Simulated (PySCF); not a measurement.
**C4H6O2P (charge −1): density, localisation and related maps**

```xyz
13

C     2.0536    1.5658   -0.1351
C     1.5755    0.4693   -0.2230
C     0.9881   -0.8286   -0.3115
P    -0.8044   -0.7853   -0.9122
C    -1.5197    0.3672    0.3660
O    -1.3604   -2.1571   -0.7250
O    -0.8694   -0.1533   -2.2584
H     2.4434    2.5391   -0.0856
H     1.5094   -1.4425   -1.0527
H     1.0108   -1.3405    0.6533
H    -2.5756    0.4802    0.1252
H    -1.4240   -0.0499    1.3651
H    -1.0316    1.3361    0.3150
```

Geometry: GFN2-xTB.

Theory: PySCF 2.14.0, CAM-B3LYP/def2-SVPD, SCF density, gas phase.

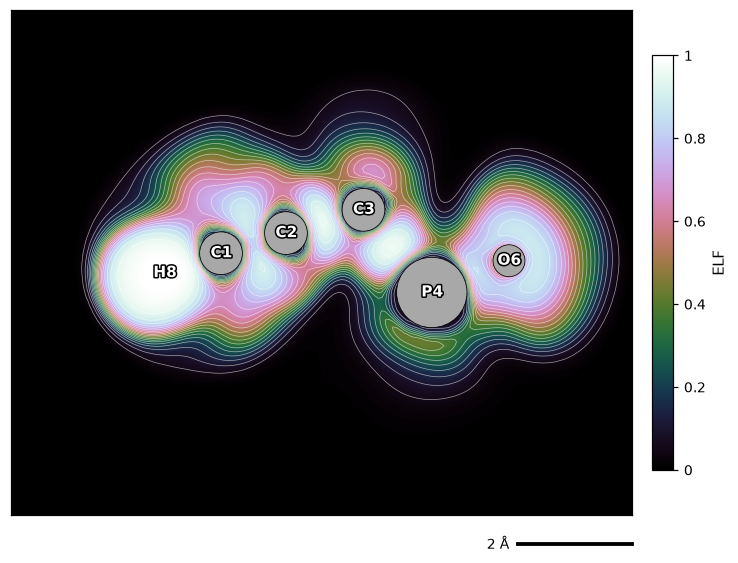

Figure 1. Electron localisation function on the plane of atoms C2, C3 and P4. Grey discs cover the atomic cores.

> Interpret the plot.

The plane passes through C, P, O and H nuclei. C–C (1.20 Å): the ELF peaks at about 0.85 between the atoms; a multiple bond. P–O (1.49 Å): the ELF peaks at about 0.85 between the atoms: a short, strongly polar bond. C–P (1.89 Å): the ELF peaks at about 0.95 between the atoms (a covalent bond). C–H (1.05 Å): the ELF climbs to about 1 towards the hydrogen, as it does in any bond to H; a covalent bond by its length. The ELF also peaks beside O6, away from the bonds: lone-pair regions.

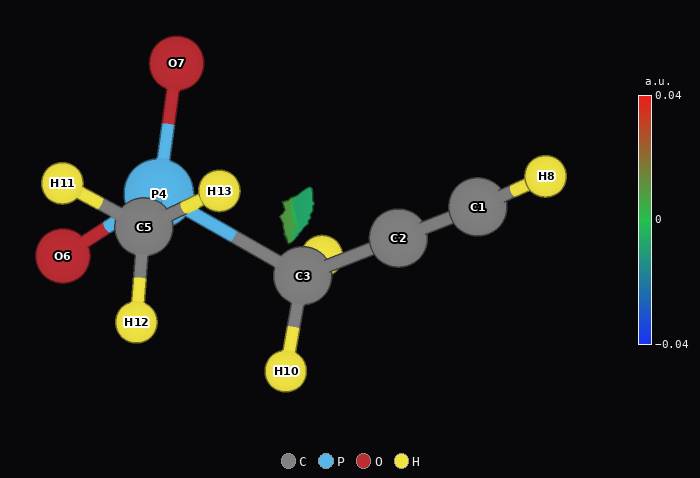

Figure 2. Non-covalent interaction (NCI) plot: the surface where the reduced density gradient is 0.4, for densities under 0.05 a.u., coloured by sign(λ₂)ρ; seen from one side.

> Which non-covalent interactions does the plot reveal?

Between H13 and C5 on one side and C2 and C1 on the other: a weak contact, attractive (blue-green) on one side and crowded (olive to red) on the other.

Cost: the TDDFT CAM-B3LYP/def2-SVPD run behind this (13 atoms in its input) took 33 s (wall time) on one thread of Arm Neoverse V2, with a peak memory of 0.89 GiB. The host was shared with other jobs.
